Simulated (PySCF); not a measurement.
# C2H5F3OZr: NMR shieldings

Aim: compute the NMR shieldings of C2H5F3OZr (`CC[O][Zr]([F])([F])[F]`).

Programs: PySCF 2.14.0, with routines of our own; each step states its level. All values are computed. Atoms count from 0.

### 1 The starting structure

12 atoms, charge 0, multiplicity 1; geometry from: GFN2-xTB.

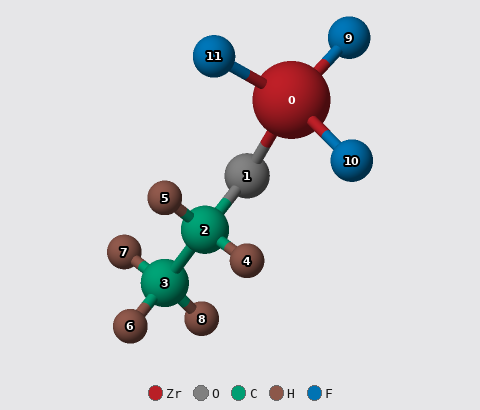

The starting geometry (zirconium red, oxygen grey, carbon teal, hydrogen brown, fluorine blue); sticks join atoms by distance alone.

### 2 Optimising the geometry at PBE0-D3(BJ)/def2-SVP

Job settings and geometry (Å):

```
{"job": {"xc": "PBE0", "basis": "def2-SVP", "d3": "d3bj", "grid": 1, "maxiter": 30, "shake": 0.03, "kind": "geom"}, "charge": 0, "multiplicity": 1}
Zr     0.857340    -0.149530    -1.934350
O      0.862880    -0.003670    -0.107410
C     -0.497360     0.068560     0.400480
C     -0.284770     0.025010     1.942570
H     -0.913670     1.013170     0.074710
H     -1.037610    -0.775630     0.035820
H     -1.356480     0.071790     2.372340
H      0.129810    -0.897520     2.247820
H      0.207330     0.865130     2.380740
F      2.523250    -0.114550    -2.573020
F     -0.205850     1.410490    -2.453050
F     -0.169400    -1.596000    -2.335660
```

On the command line:

```sh
OMP_NUM_THREADS=1 python heavy_run.py task.json out
```

The driver reads the jobs from task.json and runs them one after another.

What it wrote:

```text
step   0  E = -500.48822919  max force = 0.089245
step   1  E = -500.52027469  max force = 0.028764
step   2  E = -500.52464083  max force = 0.014565
step   3  E = -500.52651927  max force = 0.008827
step   4  E = -500.52758063  max force = 0.007725
step   5  E = -500.53013987  max force = 0.017128
step   6  E = -500.53129792  max force = 0.011424
step   7  E = -500.53228031  max force = 0.007508
step   8  E = -500.53267525  max force = 0.007217
step   9  E = -500.53297277  max force = 0.005806
step  10  E = -500.53325045  max force = 0.006105
step  11  E = -500.53346694  max force = 0.006153
step  12  E = -500.53367559  max force = 0.005574
step  13  E = -500.53395837  max force = 0.004947
step  14  E = -500.53432601  max force = 0.004198
step  15  E = -500.53478073  max force = 0.003302
step  16  E = -500.53533075  max force = 0.002439
step  17  E = -500.53584542  max force = 0.001969
step  18  E = -500.53643501  max force = 0.001086
step  19  E = -500.53662670  max force = 0.000881
step  20  E = -500.53519501  max force = 0.008981
step  21  E = -500.53669004  max force = 0.002136
step  22  E = -500.53676412  max force = 0.001556
step  23  E = -500.53681750  max force = 0.000622
step  24  E = -500.53680421  max force = 0.000686
step  25  E = -500.53680884  max force = 0.001021
step  26  E = -500.53684127  max force = 0.000733
step  27  E = -500.53687548  max force = 0.000806
step  28  E = -500.53690451  max force = 0.000809
step  29  E = -500.53693125  max force = 0.000656
step  30  E = -500.53695427  max force = 0.000515
optimisation not converged
```

Wall time 5.2 min (1 thread of Arm Neoverse V2, shared host); peak memory 0.6 GiB.

Relaxation path: (the energy doesn't fall at every step)

| step | energy from step 0 (eV) | largest force component (eV/Å) |
| --- | --- | --- |
| 0 | 0.0000 | 4.5892 |
| 1 | -0.8720 | 1.4791 |
| 2 | -0.9908 | 0.7490 |
| 3 | -1.0419 | 0.4539 |
| 4 | -1.0708 | 0.3972 |
| 5 | -1.1404 | 0.8808 |
| 6 | -1.1720 | 0.5874 |
| 7 | -1.1987 | 0.3861 |
| 8 | -1.2094 | 0.3711 |
| 9 | -1.2175 | 0.2986 |
| 10 | -1.2251 | 0.3139 |
| 11 | -1.2310 | 0.3164 |
| 12 | -1.2367 | 0.2866 |
| 13 | -1.2444 | 0.2544 |
| 14 | -1.2544 | 0.2159 |
| 15 | -1.2667 | 0.1698 |
| 16 | -1.2817 | 0.1254 |
| 17 | -1.2957 | 0.1013 |
| 18 | -1.3117 | 0.0558 |
| 19 | -1.3170 | 0.0453 |
| 20 | -1.2780 | 0.4618 |
| 21 | -1.3187 | 0.1098 |
| 22 | -1.3207 | 0.0800 |
| 23 | -1.3222 | 0.0320 |
| 24 | -1.3218 | 0.0353 |
| 25 | -1.3219 | 0.0525 |
| 26 | -1.3228 | 0.0377 |
| 27 | -1.3237 | 0.0414 |
| 28 | -1.3245 | 0.0416 |
| 29 | -1.3253 | 0.0337 |
| 30 | -1.3259 | 0.0265 |

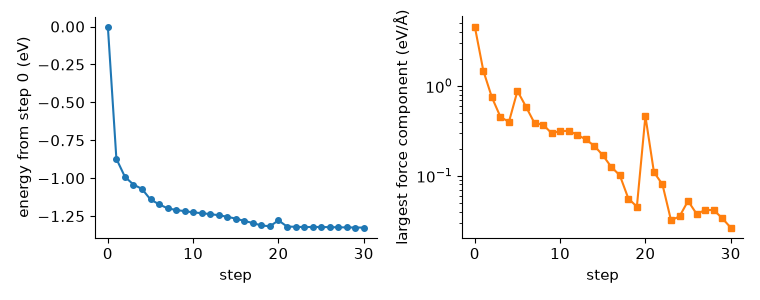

Energy and force, step by step.

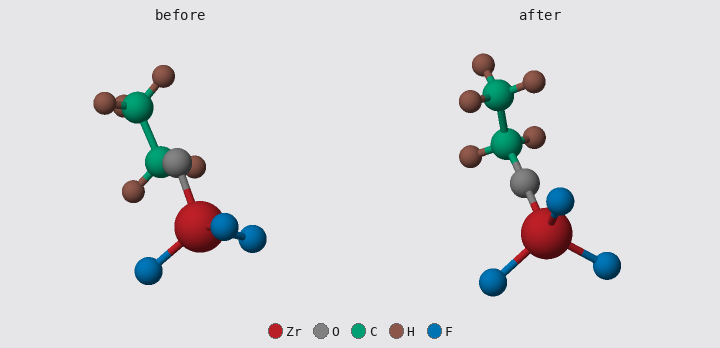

The geometry before (left) and after (right).

Distances of close pairs at the start and the end, largest changes first:

| bond | before (Å) | after (Å) | change (Å) |
| --- | --- | --- | --- |
| Zr0–C2 | 2.708 | 3.288 | +0.580 |
| Zr0–F9 | 1.784 | 1.910 | +0.125 |
| Zr0–F11 | 1.819 | 1.908 | +0.090 |
| Zr0–O1 | 1.833 | 1.894 | +0.061 |
| O1–C2 | 1.454 | 1.397 | -0.057 |
| C3–H6 | 1.156 | 1.100 | -0.055 |
| Zr0–F10 | 1.958 | 1.910 | -0.048 |
| C2–C3 | 1.557 | 1.513 | -0.045 |

The next job starts from the end point, and lists it.

The optimisation stopped before it met its thresholds, so this geometry is not quite a stationary point, and what follows inherits that.

| at the end point | value |
| --- | --- |
| point group (found at 0.08 Å tolerance) | C1 |
| rotational constants (GHz, main isotopes) | 2.465, 0.979, 0.956 |
| dipole moment (D) | 3.03 |

### 3 NMR shieldings: PBE0/pcSseg-1 Zr:us-x2c-TZVPall-2c, spin–orbit

Job settings and geometry (Å):

```
{"job": {"kind": "hnmr", "xc": "PBE0", "basis": {"default": "pcSseg-1", "Zr": "us-x2c-TZVPall-2c"}, "rel": "so"}, "charge": 0, "multiplicity": 1}
Zr     0.459537    -0.276636    -2.164846
O     -0.361334     0.030717    -0.486260
C     -0.873138     0.193799     0.803601
C      0.224701     0.151657     1.843500
H     -1.413253     1.155728     0.850809
H     -1.612851    -0.603933     0.992967
H     -0.197269     0.268586     2.852951
H      0.760515    -0.809018     1.804417
H      0.953324     0.959491     1.678251
F      2.356000    -0.230008    -1.945629
F     -0.096979     1.074579    -3.394223
F     -0.083782    -1.997712    -2.784548
```

Method: PBE0/pcSseg-1 Zr:us-x2c-TZVPall-2c GIAO NMR shielding, X2C with spin-orbit coupling, screened-nuclear two-electron part, Gaussian nuclei, gas phase.

What it wrote:

```text
spin-free SCF
coarse grid: 52008 points
cycle   1  E = -4051.9581486906  dE =  9.786e-02  |g| = 1.345e+00  |ddm| = 2.842e+01
cycle   2  E = -4050.4471808684  dE =  1.511e+00  |g| = 3.334e+00  |ddm| = 2.046e+00
cycle   3  E = -4052.2483895446  dE = -1.801e+00  |g| = 3.022e-01  |ddm| = 1.534e+00
cycle   4  E = -4052.2612164498  dE = -1.283e-02  |g| = 1.291e-01  |ddm| = 2.639e-01
cycle   5  E = -4052.2632660983  dE = -2.050e-03  |g| = 6.571e-02  |ddm| = 9.130e-02
cycle   6  E = -4052.2639985470  dE = -7.324e-04  |g| = 1.243e-02  |ddm| = 3.920e-02
cycle   7  E = -4052.2640264589  dE = -2.791e-05  |g| = 2.576e-03  |ddm| = 7.955e-03
cycle   8  E = -4052.2640278021  dE = -1.343e-06  |g| = 7.033e-04  |ddm| = 2.061e-03
final grid: 109704 points
cycle   9  E = -4052.2632074334  dE = -8.183e-07  |g| = 1.203e-03  |ddm| = 1.609e-03
cycle  10  E = -4052.2632071716  dE =  2.618e-07  |g| = 1.583e-03  |ddm| = 1.385e-03
cycle  11  E = -4052.2632075978  dE = -4.262e-07  |g| = 3.444e-04  |ddm| = 9.353e-04
cycle  12  E = -4052.2632076104  dE = -1.256e-08  |g| = 1.597e-04  |ddm| = 2.029e-04
cycle  13  E = -4052.2632076151  dE = -4.711e-09  |g| = 1.507e-05  |ddm| = 8.606e-05
converged SCF energy = -4052.2632076151
two-component SCF
cycle   1  E = -4052.1036441909  dE = -4.052e+03  |FDS-SDF| = 1.742e+01
cycle   2  E = -4052.4535687333  dE = -3.499e-01  |FDS-SDF| = 1.497e-01
cycle   3  E = -4052.4537107828  dE = -1.420e-04  |FDS-SDF| = 3.903e-03
cycle   4  E = -4052.4537122375  dE = -1.455e-06  |FDS-SDF| = 1.916e-03
cycle   5  E = -4052.4537124116  dE = -1.741e-07  |FDS-SDF| = 6.795e-04
cycle   6  E = -4052.4537124730  dE = -6.141e-08  |FDS-SDF| = 3.796e-04
cycle   7  E = -4052.4537125005  dE = -2.751e-08  |FDS-SDF| = 4.769e-05
converged, E = -4052.4537125005

Field gradients (au) and densities at the nuclei (bohr^-3)
atom        Vxx        Vyy        Vzz        centre      nuclear mean
  0 Zr    -0.0125    -0.0927     0.1052      67655.713      67511.742
  1 O     -0.7139    -0.7270     1.4409        282.196        282.196
  2 C     -0.1965    -0.2446     0.4410        114.375        114.375
  3 C     -0.0177    -0.0356     0.0532        114.437        114.436
  4 H     -0.1279    -0.1461     0.2740          0.390          0.390
  5 H     -0.1277    -0.1462     0.2739          0.390          0.390
  6 H     -0.1414    -0.1502     0.2916          0.379          0.379
  7 H     -0.1412    -0.1488     0.2900          0.380          0.380
  8 H     -0.1414    -0.1490     0.2904          0.379          0.379
  9 F     -0.1424    -0.1585     0.3008        407.185        407.184
 10 F     -0.1354    -0.1746     0.3101        407.184        407.183
 11 F     -0.1369    -0.1694     0.3063        407.186        407.185
without picture change
  0 Zr                           0.1158                    117508.637

Core orbital energies (eV)
atom   shell        mean    spread
  0 Zr 1s       -17874.716   0.000
  0 Zr 2s        -2496.016   0.000
  0 Zr 3s         -417.878   0.000
  0 Zr 4s          -59.084   0.000
  0 Zr 2p1/2     -2282.753   0.000
  0 Zr 2p3/2     -2197.059   0.002
  0 Zr 3p1/2      -338.154   0.000
  0 Zr 3p3/2      -324.306   0.003
  0 Zr 4p1/2       -37.175   0.000
  0 Zr 4p3/2       -35.418   0.023
  0 Zr 3d3/2      -183.838   0.003
  0 Zr 3d5/2      -181.372   0.003

vertical triplet (scalar unrestricted SCF): 6.897 eV

Shielding tensors (ppm)
atom      isotropic    diamagn.    paramagn.     s11        s22        s33       span
  0 Zr     2230.71     3541.10    -1310.40    2193.02    2236.19    2262.91      69.89
  1 O        65.31      400.05     -334.74     -55.88     -23.07     274.87     330.76
  2 C       111.29      241.44     -130.14      76.11      89.96     167.81      91.70
  3 C       163.45      248.10      -84.66     144.28     163.16     182.90      38.61
  4 H        27.06       28.16       -1.10      22.45      27.34      31.39       8.94
  5 H        27.01       28.26       -1.26      22.39      27.37      31.26       8.86
  6 H        30.19       27.39        2.80      26.67      27.12      36.79      10.12
  7 H        29.77       29.55        0.22      26.90      28.15      34.26       7.36
  8 H        29.72       29.42        0.30      26.83      28.05      34.27       7.44
  9 F        20.15      473.99     -453.84    -186.00    -142.19     388.64     574.64
 10 F        19.41      473.64     -454.22    -188.14    -139.04     385.42     573.56
 11 F        19.05      473.66     -454.60    -190.05    -140.42     387.63     577.67
```

Run time: 4.3 min. Hardware: 1 thread of Arm Neoverse V2, shared host; peak memory 1.5 GiB.

In short:

| quantity | value |
| --- | --- |
| energy from spin-orbit coupling | -0.1905 Eh |

### 4 NMR shieldings: PBE0/pcSseg-1 Zr:us-x2c-TZVPall-2c, spin-free

The job, as its differences from that of step 3:

```diff
@@ -1,2 +1,2 @@
-{"job": {"kind": "hnmr", "xc": "PBE0", "basis": {"default": "pcSseg-1", "Zr": "us-x2c-TZVPall-2c"}, "rel": "so"}, "charge": 0, "multiplicity": 1}
+{"job": {"kind": "hnmr", "xc": "PBE0", "basis": {"default": "pcSseg-1", "Zr": "us-x2c-TZVPall-2c"}, "rel": "sf"}, "charge": 0, "multiplicity": 1}
 Zr     0.459537    -0.276636    -2.164846
```

With the program's defaults for keys left out, this is: PBE0/pcSseg-1 Zr:us-x2c-TZVPall-2c GIAO NMR shielding, spin-free X2C, Gaussian nuclei, gas phase.

What it wrote:

```text
spin-free SCF
coarse grid: 52008 points
cycle   1  E = -4051.9581486906  dE =  9.786e-02  |g| = 1.345e+00  |ddm| = 2.842e+01
cycle   2  E = -4050.4471808684  dE =  1.511e+00  |g| = 3.334e+00  |ddm| = 2.046e+00
cycle   3  E = -4052.2483895446  dE = -1.801e+00  |g| = 3.022e-01  |ddm| = 1.534e+00
cycle   4  E = -4052.2612164498  dE = -1.283e-02  |g| = 1.291e-01  |ddm| = 2.639e-01
cycle   5  E = -4052.2632660983  dE = -2.050e-03  |g| = 6.571e-02  |ddm| = 9.130e-02
cycle   6  E = -4052.2639985470  dE = -7.324e-04  |g| = 1.243e-02  |ddm| = 3.920e-02
cycle   7  E = -4052.2640264589  dE = -2.791e-05  |g| = 2.576e-03  |ddm| = 7.955e-03
cycle   8  E = -4052.2640278021  dE = -1.343e-06  |g| = 7.033e-04  |ddm| = 2.061e-03
final grid: 109704 points
cycle   9  E = -4052.2632074334  dE = -8.183e-07  |g| = 1.203e-03  |ddm| = 1.609e-03
cycle  10  E = -4052.2632071716  dE =  2.618e-07  |g| = 1.583e-03  |ddm| = 1.385e-03
cycle  11  E = -4052.2632075978  dE = -4.262e-07  |g| = 3.444e-04  |ddm| = 9.353e-04
cycle  12  E = -4052.2632076104  dE = -1.256e-08  |g| = 1.597e-04  |ddm| = 2.029e-04
cycle  13  E = -4052.2632076151  dE = -4.711e-09  |g| = 1.507e-05  |ddm| = 8.606e-05
converged SCF energy = -4052.2632076151
check of the scalar solution
cycle   1  E = -4052.2632076151  dE = -4.052e+03  |FDS-SDF| = 1.438e+00
cycle   2  E = -4052.2633768382  dE = -1.692e-04  |FDS-SDF| = 8.728e-04
cycle   3  E = -4052.2633768383  dE = -9.459e-11  |FDS-SDF| = 3.827e-05
converged, E = -4052.2633768383

Field gradients (au) and densities at the nuclei (bohr^-3)
atom        Vxx        Vyy        Vzz        centre      nuclear mean
  0 Zr    -0.0125    -0.0927     0.1052      67639.898      67495.928
  1 O     -0.7138    -0.7269     1.4407        282.196        282.196
  2 C     -0.1964    -0.2446     0.4410        114.375        114.375
  3 C     -0.0177    -0.0355     0.0532        114.437        114.436
  4 H     -0.1279    -0.1461     0.2740          0.390          0.390
  5 H     -0.1277    -0.1462     0.2739          0.390          0.390
  6 H     -0.1414    -0.1502     0.2916          0.379          0.379
  7 H     -0.1411    -0.1488     0.2900          0.380          0.380
  8 H     -0.1414    -0.1490     0.2904          0.379          0.379
  9 F     -0.1421    -0.1582     0.3002        407.185        407.184
 10 F     -0.1351    -0.1743     0.3095        407.184        407.183
 11 F     -0.1366    -0.1691     0.3057        407.185        407.184
without picture change
  0 Zr                           0.1158                    117510.466

Core orbital energies (eV)
atom   shell        mean    spread
  0 Zr 1s       -17875.162   0.000
  0 Zr 2s        -2496.101   0.000
  0 Zr 3s         -417.897   0.000
  0 Zr 4s          -59.088   0.000
  0 Zr 2p        -2224.997   0.003
  0 Zr 3p         -328.822   0.006
  0 Zr 4p          -35.990   0.036
  0 Zr 3d         -182.364   0.004

Shielding tensors (ppm)
atom      isotropic    diamagn.    paramagn.     s11        s22        s33       span
  0 Zr     1846.17     3758.43    -1912.26    1810.53    1850.81    1877.17      66.64
  1 O        71.80      399.88     -328.08     -45.69     -13.09     274.17     319.86
  2 C       111.10      241.17     -130.07      76.01      89.90     167.38      91.37
  3 C       162.95      247.79      -84.85     143.89     162.59     182.35      38.46
  4 H        27.12       28.16       -1.04      22.55      27.40      31.41       8.86
  5 H        27.06       28.26       -1.21      22.49      27.41      31.27       8.78
  6 H        30.22       27.40        2.82      26.71      27.13      36.81      10.10
  7 H        29.77       29.54        0.22      26.89      28.14      34.27       7.38
  8 H        29.71       29.41        0.30      26.82      28.04      34.28       7.46
  9 F        21.15      474.02     -452.87    -183.26    -139.82     386.51     569.77
 10 F        20.45      473.67     -453.22    -185.40    -136.48     383.23     568.63
 11 F        20.04      473.69     -453.65    -187.36    -138.01     385.47     572.83
```

Wall time 63 s (1 thread of Arm Neoverse V2, shared host); peak memory 1.3 GiB.

### 5 Shieldings side by side

| run | Zr0 | O1 | F10 | F9 | F11 | C3 | C2 | time |
| --- | --- | --- | --- | --- | --- | --- | --- | --- |
| step 3, PBE0/pcSseg-1 Zr:us-x2c-TZVPall-2c, spin–orbit | 2230.7 | 65.3 | 19.4 | 20.2 | 19.1 | 163.4 | 111.3 | 4.3 min |
| step 4, PBE0/pcSseg-1 Zr:us-x2c-TZVPall-2c, spin-free | 1846.2 | 71.8 | 20.4 | 21.1 | 20.0 | 162.9 | 111.1 | 63 s |

### 6 Summary of results

| quantity | value |
| --- | --- |
| point group | C1 |
| rotational constants (main isotopes) | 2.46, 0.98, 0.96 GHz |
| energy from spin-orbit coupling (step 3, PBE0/pcSseg-1 Zr:us-x2c-TZVPall-2c, spin–orbit) | -0.1905 Eh |
| shieldings (step 3, PBE0/pcSseg-1 Zr:us-x2c-TZVPall-2c, spin–orbit) | Zr0 2230.7, O1 65.3, C2 111.3, C3 163.4, F9 20.2, F10 19.4, F11 19.1 ppm |
| shieldings (step 4, PBE0/pcSseg-1 Zr:us-x2c-TZVPall-2c, spin-free) | Zr0 1846.2, O1 71.8, C2 111.1, C3 162.9, F9 21.1, F10 20.4, F11 20.0 ppm |

What this shows: The start was shaken at random, so part of the energy gained undoes that. Over 30 steps the energy fell by 1.326 eV; of the close pairs, Zr0–C2 changed most, 2.708 to 3.288 Å. No frequency check was run at this level, so the end point may be a saddle. A contracted two-component basis is stiff near heavy nuclei, so the absolute shieldings of the heavy atoms from it are rough. Zr0 moves most between the runs, by 385 ppm; the labels say what changes from run to run.
